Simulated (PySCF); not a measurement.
```yaml
atoms:
  - { symbol: C, position_ang: [3.6419, 1.2178, 0.8780] }
  - { symbol: C, position_ang: [3.2500, 0.5863, -0.0681] }
  - { symbol: Si, position_ang: [2.5792, -0.4210, -1.4747] }
  - { symbol: Si, position_ang: [1.0427, -1.9702, -0.7299] }
  - { symbol: O, position_ang: [-0.3550, -1.2135, -0.3991] }
  - { symbol: Si, position_ang: [-1.3291, 0.0186, 0.0474] }
  - { symbol: C, position_ang: [-2.1738, 0.6565, -1.5343] }
  - { symbol: C, position_ang: [-2.5849, -0.6983, 1.2832] }
  - { symbol: C, position_ang: [-0.2682, 1.3768, 0.8531] }
  - { symbol: H, position_ang: [3.9924, 1.7772, 1.6983] }
  - { symbol: H, position_ang: [3.7575, -1.0364, -2.1104] }
  - { symbol: H, position_ang: [2.0657, 0.5825, -2.4285] }
  - { symbol: H, position_ang: [0.6544, -2.9806, -1.7228] }
  - { symbol: H, position_ang: [1.4273, -2.6562, 0.5107] }
  - { symbol: H, position_ang: [-2.8649, 1.4639, -1.3143] }
  - { symbol: H, position_ang: [-2.7343, -0.1322, -2.0274] }
  - { symbol: H, position_ang: [-1.4439, 1.0322, -2.2454] }
  - { symbol: H, position_ang: [-2.0841, -1.1034, 2.1574] }
  - { symbol: H, position_ang: [-3.1644, -1.5012, 0.8376] }
  - { symbol: H, position_ang: [-3.2809, 0.0616, 1.6239] }
  - { symbol: H, position_ang: [-0.8764, 2.2027, 1.2071] }
  - { symbol: H, position_ang: [0.4611, 1.7786, 0.1554] }
  - { symbol: H, position_ang: [0.2830, 0.9853, 1.7031] }
```

Geometry: GFN2-xTB.

The calculation used PBE0/pcSseg-1, SCF density, gas phase, non-relativistic in PySCF.

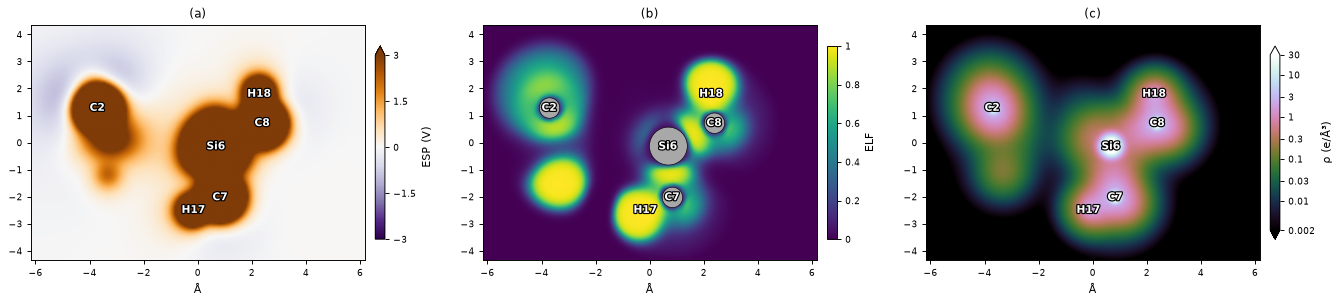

C5H14OSi3 (SMILES C#C[SiH2][SiH2]O[Si](C)(C)C). (a) electrostatic potential; (b) electron localisation function; (c) total electron density on the plane of atoms Si6, C7 and H17. Grey discs cover the atomic cores in the ELF map.

**What does the map show?**

- Atoms in the plane: C, Si and H.
- C–Si (1.90 Å): ρ is about 0.93 e/Å³ halfway; the ELF peaks at about 0.95 between the atoms: a covalent bond.
- Outside the dense part of the molecule the potential is most negative (−0.9 V) near C2.

Timing: the PBE0/pcSseg-1 NMR shielding run behind this (23 atoms in its input) took 2.3 min of wall time on one thread of Arm Neoverse N1, with a peak memory of 1.1 GiB. The host was shared with other jobs.
